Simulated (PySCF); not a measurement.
# C4H7F: the cost of one run

Computed with PySCF 2.14.0, with density-fitted response routines of our own, on a single molecule in the gas phase. Atoms count from 0, in the outputs and in this text.

## 1. Starting geometry

12 atoms, charge 0, multiplicity 1; geometry from: GFN2-xTB. The atoms were then displaced at random by about 0.01 Å, so the start is not that level's minimum.

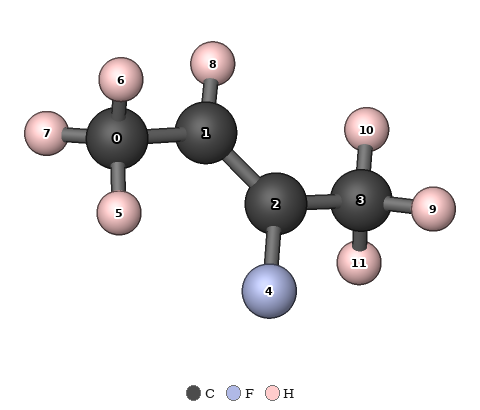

As it starts; carbon dark grey, fluorine light blue, hydrogen pink, atoms numbered; sticks join atoms by distance.

## 2. Geometry optimisation at PBE0-D3(BJ)/def2-SVP

What the job is given:

```
{"job": {"xc": "PBE0", "basis": "def2-SVP", "d3": "d3bj", "grid": 1, "shake": 0.01, "kind": "geom"}, "charge": 0, "multiplicity": 1}
C      1.961590     0.100410     0.254340
C      0.547510    -0.418350     0.145590
C     -0.556380     0.308320    -0.058190
C     -1.912510    -0.158170    -0.164390
F     -0.436970     1.655650    -0.186300
H      1.941480     1.211240     0.134710
H      2.381660    -0.132630     1.217910
H      2.587340    -0.308280    -0.527180
H      0.438660    -1.477380     0.263900
H     -2.557900     0.304800     0.622150
H     -2.003040    -1.241950    -0.046070
H     -2.351760     0.128060    -1.121370
```

Launch:

```sh
$ OMP_NUM_THREADS=1 python probes_run.py task.json out
```

This one command runs all jobs of the session in turn.

**Question.** How long does this first job take on 1 thread of Arm Neoverse N1, shared host, and how much memory does it need?

About 58 s, with a peak of 0.43 GiB.
